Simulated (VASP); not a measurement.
# Band-edge properties of PtBr2

The runs below take PtBr2 at its given cell and follow the band edges through several levels. The cell is generated by rule, not measured, and may not be a known phase.

Calculated with VASP 6.6.1; PBE; plane waves and PAW (Pt, Br), in the first sound run; inputs show where later runs differ.

The structure was built from a prototype and need not be the compound's stable phase.

### 1. Starting point

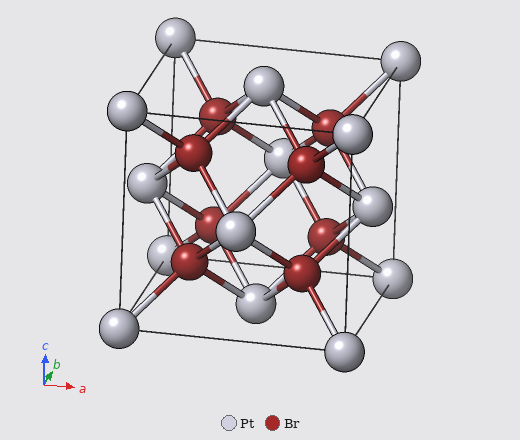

The starting structure, seen slightly off an axis (platinum light grey, bromine red). This picture shows the conventional cell, with its axes. Some periodic images of atoms are drawn too.

Coordinates:

```xyz
3
Lattice="0.0000 3.2544 3.2544 3.2544 0.0000 3.2544 3.2544 3.2544 0.0000" Properties=species:S:1:pos:R:3 pbc="T T T"
Pt    0.0000    0.0000    0.0000
Br    1.6272    1.6272    1.6272
Br    4.8816    4.8816    4.8816
```

### 2. Relaxation of the atoms

The cell is kept as given; the atoms are relaxed first, so that no residual force shifts the band edges.

The input, INCAR:

```
SYSTEM = PtBr2
PREC = Accurate
ENCUT = 400
EDIFF = 1E-06
NELM = 100
ISMEAR = 0
SIGMA = 0.02
LREAL = .FALSE.
ALGO = Normal
GGA = PE
NBANDS = 18
LASPH = .TRUE.
LORBIT = 11
LWAVE = .FALSE.
LCHARG = .FALSE.
KPAR = 4
IBRION = 2
NSW = 40
ISIF = 2
EDIFFG = -0.005
```

The input, POSCAR:

```
PtBr2
1.0
    0.0000000000      3.2544100000      3.2544100000
    3.2544100000      0.0000000000      3.2544100000
    3.2544100000      3.2544100000      0.0000000000
Pt Br
1 2
Direct
    0.0000000000      0.0000000000      0.0000000000
    0.2500000000      0.2500000000      0.2500000000
    0.7500000000      0.7500000000      0.7500000000
```

The input, KPOINTS:

```
Automatic mesh
0
Gamma
8 8 8
0 0 0
```

PAW data sets: Pt and Br (PBE family, release 64).

Launch:

```sh
$ mpirun -np 4 vasp_std
```

What it wrote:

```text
[banner, memory and clock lines left out]
running    4 mpi-ranks, on    1 nodes
 distrk:  each k-point on    1 cores,    4 groups
 distr:  one band on    1 cores,    1 groups

 POSCAR found type information on POSCAR PtBr
 POSCAR found :  2 types and       3 ions
 LDA part: xc-table for (Slater+PW92), standard interpolation
 POSCAR, INCAR and KPOINTS ok, starting setup
 FFT: planning ... GRIDC
 FFT: planning ... GRID_SOFT
 FFT: planning ... GRID
 WAVECAR not read
 entering main loop
       N       E                     dE             d eps       ncg     rms          rms(c)
DAV:   1     0.120306311133E+03    0.12031E+03   -0.96037E+03  1084   0.942E+02
DAV:   2    -0.186646050631E+01   -0.12217E+03   -0.11920E+03  1326   0.204E+02
DAV:   3    -0.791455102903E+01   -0.60481E+01   -0.59789E+01  1188   0.471E+01
DAV:   4    -0.798168892190E+01   -0.67138E-01   -0.66587E-01  1280   0.526E+00
DAV:   5    -0.798242010918E+01   -0.73119E-03   -0.73089E-03  1240   0.520E-01    0.145E+01
DAV:   6    -0.781750313878E+01    0.16492E+00   -0.13375E+00  1076   0.101E+01    0.918E+00
DAV:   7    -0.776907259242E+01    0.48431E-01   -0.33441E-01  1068   0.582E+00    0.499E+00
DAV:   8    -0.775643854302E+01    0.12634E-01   -0.33015E-02  1112   0.174E+00    0.686E-01
DAV:   9    -0.775643829208E+01    0.25094E-06   -0.24736E-03  1292   0.343E-01    0.136E-01
DAV:  10    -0.775652526394E+01   -0.86972E-04   -0.14077E-04  1134   0.742E-02    0.392E-02
DAV:  11    -0.775654591832E+01   -0.20654E-04   -0.17357E-05  1224   0.289E-02    0.222E-02
DAV:  12    -0.775655015472E+01   -0.42364E-05   -0.56112E-06  1094   0.136E-02    0.582E-03
DAV:  13    -0.775655075855E+01   -0.60383E-06   -0.86667E-07  1024   0.574E-03
   1 F= -.77565508E+01 E0= -.77553084E+01  d E =-.775655E+01
 curvature:   0.00 expect dE= 0.000E+00 dE for cont linesearch  0.000E+00
 trial: gam= 0.00000 g(F)=  0.842E-47 g(S)=  0.000E+00 ort = 0.000E+00 (trialstep = 0.100E+01)
 search vector abs. value=  0.100E-09
 reached required accuracy - stopping structural energy minimisation
```

The job ended after 4.6 s (4 MPI ranks of Intel Xeon 6975P-C (Granite Rapids), shared host; peak memory 0.67 GiB).

The logs omit lines about the potential files and the build; timing stands in the text.

OUTCAR, selected parts (step 2):

```text
ion  position               nearest neighbor table
   1  0.000  0.000  0.000-   3 2.82   3 2.82   3 2.82   2 2.82   3 2.82   2 2.82   2 2.82   2 2.82

  LATTYP: Found a face centered cubic cell.
 ALAT       =     6.5088200000

 Subroutine GETGRP returns: Found 48 space group operations
 (whereof 48 operations were pure point group operations)

The static configuration has the point symmetry O_h .

 Found     29 irreducible k-points:

   k-points           NKPTS =     29   k-points in BZ     NKDIM =     29   number of bands    NBANDS=     18

   dimension x,y,z NGX =    30 NGY =   30 NGZ =   30
   dimension x,y,z NGXF=    60 NGYF=   60 NGZF=   60

   ENCUT  =  400.0 eV  29.40 Ry    5.42 a.u.   7.51  7.51  7.51*2*pi/ulx,y,z

   NELECT =      24.0000    total number of electrons

 k-points in reciprocal lattice and weights: Automatic mesh
   0.00000000  0.00000000  0.00000000       0.002
   0.12500000  0.00000000  0.00000000       0.016
   0.25000000  0.00000000  0.00000000       0.016
   0.37500000  0.00000000  0.00000000       0.016
   0.50000000  0.00000000  0.00000000       0.008
   0.12500000  0.12500000  0.00000000       0.012
   0.25000000  0.12500000  0.00000000       0.047
   0.37500000  0.12500000  0.00000000       0.047
   0.50000000  0.12500000  0.00000000       0.047
[...]
-0.37500000  0.50000000  0.12500000       0.023
  -0.25000000  0.50000000  0.25000000       0.012

 average (electrostatic) potential at core
       1 -68.8211       2 -61.8120       3 -61.8120

 E-fermi :   4.7284

 k-point     1 :       0.0000    0.0000    0.0000
  band No.  band energies     occupation
    ...
      6       2.2838      2.00000
      7       2.2838      2.00000
      8       2.6502      2.00000
      9       2.6502      2.00000
     10       2.6502      2.00000
     11       4.8512      0.00000
     12       4.8512      0.00000
     13       4.8512      0.00000
     14       5.4007      0.00000
     15       9.1064      0.00000
    ...

 k-point     2 :       0.1250    0.0000    0.0000
  band No.  band energies     occupation
    ...
      7       1.9487      2.00000
      8       1.9487      2.00000
      9       2.8221      2.00000
     10       2.8221      2.00000
     11       4.5492      2.00000
     12       4.7861      0.00004
     13       4.7861      0.00004
     14       6.1066      0.00000
     15       9.3608      0.00000
     16       9.4461      0.00000
    ...

 k-point     3 :       0.2500    0.0000    0.0000
  band No.  band energies     occupation
    ...
      7       1.4955      2.00000
      8       1.4955      2.00000
      9       2.7813      2.00000
     10       2.7813      2.00000
     11       3.8658      2.00000
     12       4.7441      0.26549
     13       4.7441      0.26547
     14       7.1434      0.00000
     15      10.1891      0.00000
     16      10.3340      0.00000
    ...

  Total        1.4703889      1.4703889      1.4703889      0.0000000      0.0000000     -0.0000000
  in kB       34.1740139     34.1740139     34.1740139      0.0000000      0.0000000     -0.0000000
  external PRESSURE =      34.1740139 kB  Pullay stress =       0.0000000 kB

  energy-cutoff  :      400.00
  volume of cell :       68.94
      direct lattice vectors                 reciprocal lattice vectors
     0.000000000  3.254410000  3.254410000    -0.153637679  0.153637679  0.153637679
     3.254410000  0.000000000  3.254410000     0.153637679 -0.153637679  0.153637679
     3.254410000  3.254410000  0.000000000     0.153637679  0.153637679 -0.153637679

 POSITION                                       TOTAL-FORCE (eV/Angst)
 -----------------------------------------------------------------------------------
      0.00000      0.00000      0.00000         0.000000     -0.000000      0.000000
      1.62721      1.62721      1.62721         0.000000      0.000000     -0.000000
      4.88162      4.88162      4.88162        -0.000000     -0.000000     -0.000000
 -----------------------------------------------------------------------------------
    total drift:                                0.000000     -0.000000     -0.000000

  FREE ENERGIE OF THE ION-ELECTRON SYSTEM (eV)
  ---------------------------------------------------
  free  energy   TOTEN  =        -7.7565507586 eV

  energy  without entropy=       -7.7540660659  energy(sigma->0) =       -7.75530841

 reached required accuracy - stopping structural energy minimisation

 total charge
# of ion       s       p       d       tot
------------------------------------------
    1        0.417   0.306   8.121   8.844
    2        1.647   3.092   0.045   4.784
    3        1.647   3.092   0.045   4.784
--------------------------------------------------
tot          3.711   6.491   8.211  18.413

[... 3 further parts left out ...]
```

CONTCAR:

```
PtBr2
   1.00000000000000
     0.0000000000000000    3.2544100000000000    3.2544100000000000
     3.2544100000000000    0.0000000000000000    3.2544100000000000
     3.2544100000000000    3.2544100000000000    0.0000000000000000
  Pt              Br
     1     2
Direct
     0.0000000000000000    0.0000000000000000    0.0000000000000000
     0.2500000000000000    0.2500000000000000    0.2500000000000000
     0.7500000000000000    0.7500000000000000    0.7500000000000000
```

The run keeps the 48 symmetry operations of its start, so it cannot find a distortion of lower symmetry.

The forces vanish from the start, and no atom moves.

Numbers from this step:

```yaml
scf_cycles: 13
electrons: 24
bands: 18
irreducible_k_points: 29
symmetry_operations: 48
free_energy_toten: -7.757 eV
energy_at_zero_smearing: -7.755 eV
fermi_energy: 4.728 eV
pressure: 3.417 GPa
metallic: yes
```

### 3. Bands on a dense mesh

A dense even mesh and a path are solved together, since either alone can miss a band edge.

Changes to INCAR since step 2:

```diff
@@ -10,3 +10,3 @@
 GGA = PE
-NBANDS = 18
+NBANDS = 25
 LASPH = .TRUE.
@@ -16,5 +16,2 @@
 KPAR = 4
-IBRION = 2
-NSW = 40
 ISIF = 2
-EDIFFG = -0.005
```

POSCAR is that of step 2.

The input, KPOINTS:

```
Automatic mesh
0
Gamma
10 10 10
0 0 0
```

The input, KPOINTS_OPT:

```
Line mode
24
Line-mode
Reciprocal
  0.00000000   0.00000000   0.00000000 GAMMA
  0.50000000   0.00000000   0.50000000 X

  0.50000000   0.00000000   0.50000000 X
  0.50000000   0.25000000   0.75000000 W

  0.50000000   0.25000000   0.75000000 W
  0.37500000   0.37500000   0.75000000 K

  0.37500000   0.37500000   0.75000000 K
  0.00000000   0.00000000   0.00000000 GAMMA

  0.00000000   0.00000000   0.00000000 GAMMA
  0.50000000   0.50000000   0.50000000 L

  0.50000000   0.50000000   0.50000000 L
  0.62500000   0.25000000   0.62500000 U

  0.62500000   0.25000000   0.62500000 U
  0.50000000   0.25000000   0.75000000 W

  0.50000000   0.25000000   0.75000000 W
  0.50000000   0.50000000   0.50000000 L

  0.50000000   0.50000000   0.50000000 L
  0.37500000   0.37500000   0.75000000 K

  0.62500000   0.25000000   0.62500000 U
  0.50000000   0.00000000   0.50000000 X
```

Launch:

```sh
$ mpirun -np 4 vasp_std
```

What it wrote:

```text
[... set-up lines as in an earlier step ...]
 entering main loop
       N       E                     dE             d eps       ncg     rms          rms(c)
DAV:   1     0.111609302049E+03    0.11161E+03   -0.91249E+03  2422   0.679E+02
DAV:   2    -0.256649781191E+01   -0.11418E+03   -0.10870E+03  2998   0.165E+02
DAV:   3    -0.794748825180E+01   -0.53810E+01   -0.53186E+01  2919   0.349E+01
DAV:   4    -0.798534182620E+01   -0.37854E-01   -0.37845E-01  2783   0.334E+00
DAV:   5    -0.798583607846E+01   -0.49425E-03   -0.49424E-03  2898   0.378E-01    0.145E+01
DAV:   6    -0.782035130338E+01    0.16548E+00   -0.89472E-01  2444   0.724E+00    0.935E+00
DAV:   7    -0.776960028702E+01    0.50751E-01   -0.22742E-01  2431   0.404E+00    0.487E+00
DAV:   8    -0.776010114653E+01    0.94991E-02   -0.22064E-02  2649   0.117E+00    0.616E-01
DAV:   9    -0.776031919074E+01   -0.21804E-03   -0.12184E-03  2878   0.179E-01    0.116E-01
DAV:  10    -0.776041432466E+01   -0.95134E-04   -0.79653E-05  2522   0.441E-02    0.770E-02
DAV:  11    -0.776042250509E+01   -0.81804E-05   -0.67180E-06  2631   0.128E-02    0.147E-02
DAV:  12    -0.776042521933E+01   -0.27142E-05   -0.37047E-06  2500   0.825E-03    0.286E-03
DAV:  13    -0.776042551020E+01   -0.29087E-06   -0.82577E-08  2335   0.132E-03
   1 F= -.77604255E+01 E0= -.77590994E+01  d E =-.265226E-02
 Start KPOINTS_OPT (optional k-point list driver)
k-point batch [1-47\240]
       N       E                     dE             ncg
DAV:   1     0.523833624067E+04   -0.17814E+05     2374
DAV:   2    -0.293605988660E+03   -0.55319E+04     2927
DAV:   3    -0.550387777600E+03   -0.25678E+03     2945
DAV:   4    -0.552261663301E+03   -0.18739E+01     2746
DAV:   5    -0.552289232396E+03   -0.27569E-01     2910
DAV:   6    -0.552289883008E+03   -0.65061E-03     2850
DAV:   7    -0.552289900111E+03   -0.17104E-04     2887
DAV:   8    -0.552289900507E+03   -0.39608E-06     2073
[...]
k-point batch [236-240\240]
       N       E                     dE             ncg
DAV:   1     0.279834463265E+05   -0.28366E+04      258
DAV:   2     0.274043914785E+05   -0.57905E+03      297
DAV:   3     0.273766448241E+05   -0.27747E+02      314
DAV:   4     0.273764356969E+05   -0.20913E+00      276
DAV:   5     0.273764325821E+05   -0.31148E-02      299
DAV:   6     0.273764325075E+05   -0.74642E-04      308
DAV:   7     0.273764325055E+05   -0.20156E-05      300
DAV:   8     0.273764325054E+05   -0.47708E-07      204
```

Run time: 23 s. Hardware: 4 MPI ranks; peak memory 0.89 GiB; 88 s of CPU time.

Parts of OUTCAR (step 3):

```text
The static configuration has the point symmetry O_h .

 Found     47 irreducible k-points:

   k-points           NKPTS =     47   k-points in BZ     NKDIM =     47   number of bands    NBANDS=     25

   NELECT =      24.0000    total number of electrons

 E-fermi :   4.7492

 k-point     1 :       0.0000    0.0000    0.0000
  band No.  band energies     occupation
    ...
      6       2.2982      2.00000
      7       2.2982      2.00000
      8       2.6448      2.00000
      9       2.6448      2.00000
     10       2.6448      2.00000
     11       4.8619      0.00000
     12       4.8619      0.00000
     13       4.8619      0.00000
     14       5.4046      0.00000
     15       9.1071      0.00000
    ...

 k-point     2 :       0.1000    0.0000    0.0000
  band No.  band energies     occupation
    ...
      7       2.0474      2.00000
      8       2.1399      2.00000
      9       2.7926      2.00000
     10       2.7926      2.00000
     11       4.6650      2.00000
     12       4.8154      0.00000
     13       4.8154      0.00000
     14       5.8956      0.00000
     15       9.2664      0.00000
     16       9.3276      0.00000
    ...

  Total        1.4358738      1.4358738      1.4358738      0.0000000     -0.0000000      0.0000000
  in kB       33.3718330     33.3718330     33.3718330      0.0000000     -0.0000000      0.0000000
  external PRESSURE =      33.3718330 kB  Pullay stress =       0.0000000 kB

 POSITION                                       TOTAL-FORCE (eV/Angst)
 -----------------------------------------------------------------------------------
      0.00000      0.00000      0.00000         0.000000      0.000000      0.000000
      1.62721      1.62721      1.62721        -0.000000     -0.000000     -0.000000
      4.88162      4.88162      4.88162         0.000000      0.000000      0.000000
 -----------------------------------------------------------------------------------
    total drift:                                0.000000     -0.000000     -0.000000

  FREE ENERGIE OF THE ION-ELECTRON SYSTEM (eV)
  ---------------------------------------------------
  free  energy   TOTEN  =        -7.7604255102 eV

  energy  without entropy=       -7.7577732527  energy(sigma->0) =       -7.75909938

 total charge
# of ion       s       p       d       tot
------------------------------------------
    1        0.417   0.305   8.125   8.847
    2        1.647   3.091   0.045   4.783
    3        1.647   3.091   0.045   4.783
--------------------------------------------------
tot          3.710   6.487   8.216  18.413

[... 6 parts as in an earlier step ...]

[... 6 further parts left out ...]
```

This step gave:

- bands: 25
- irreducible k-points: 47
- free energy (TOTEN): -7.760 eV
- energy at zero smearing: -7.759 eV
- Fermi energy: 4.749 eV
- pressure: 3.337 GPa

Electronic bands along the path, in eV, zero at the Fermi level; # counts the bands kept:

```
    point     #7     #8     #9    #10   #11   #12   #13   #14
        Γ  -2.10  -2.10   0.11   0.11  0.11  0.66  4.36  4.36
        X  -2.18  -1.86  -1.02   0.23  0.23  2.28  5.73  7.95
        W  -1.90  -1.34  -1.34  -1.24  0.44  2.73  6.13  7.58
        K  -2.08  -1.66  -1.56  -0.26  0.08  2.63  6.81  7.20
        Γ  -2.10  -2.10   0.11   0.11  0.11  0.66  4.36  4.36
        L  -2.35  -2.35  -1.85   0.09  0.09  3.44  6.53  7.43
        U  -2.08  -1.66  -1.56  -0.26  0.08  2.63  6.81  7.20
        W  -1.90  -1.34  -1.34  -1.24  0.44  2.73  6.13  7.58
        L  -2.35  -2.35  -1.85   0.09  0.09  3.44  6.53  7.43
        K  -2.08  -1.66  -1.56  -0.26  0.08  2.63  6.81  7.20
jump to U  -2.08  -1.66  -1.56  -0.26  0.08  2.63  6.81  7.20
        X  -2.18  -1.86  -1.02   0.23  0.23  2.28  5.73  7.95
```

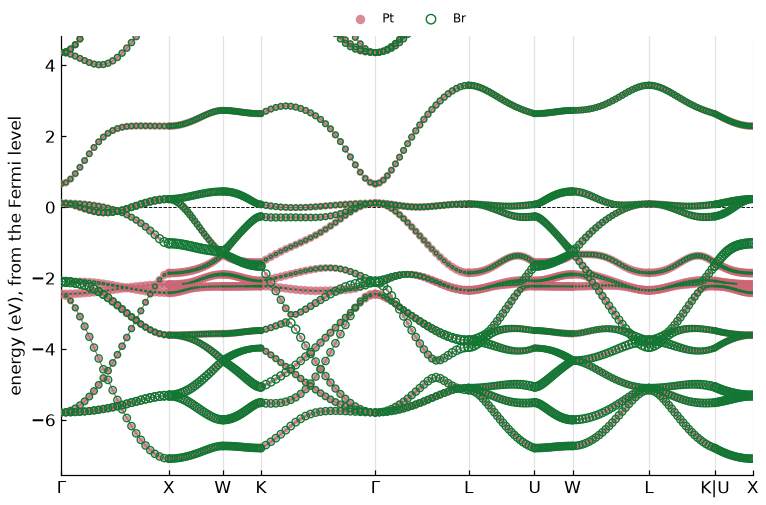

Electronic bands along the path; dots are coloured as in the legend, and their area grows with the weight.

Of the bands kept, 3 cross the Fermi level on this path.

[end of part 1 of 3]

[Lines on the potential files, build, host, timing and source positions are cut from VASP's logs without a mark.]

[Logs are printed without paths, hosts, clocks, repeated set-up lines and the standing remarks that a program may print on its own settings, such as how far it seeks lower states.]

[Hosts, paths, dates, database ids (printed as entryN), source tags and the programs' standing remarks are cut or masked in the printed files.]

[In band tables of VASP the shares of atoms and orbitals are scaled to a sum of 1 inside the atoms' spheres.]
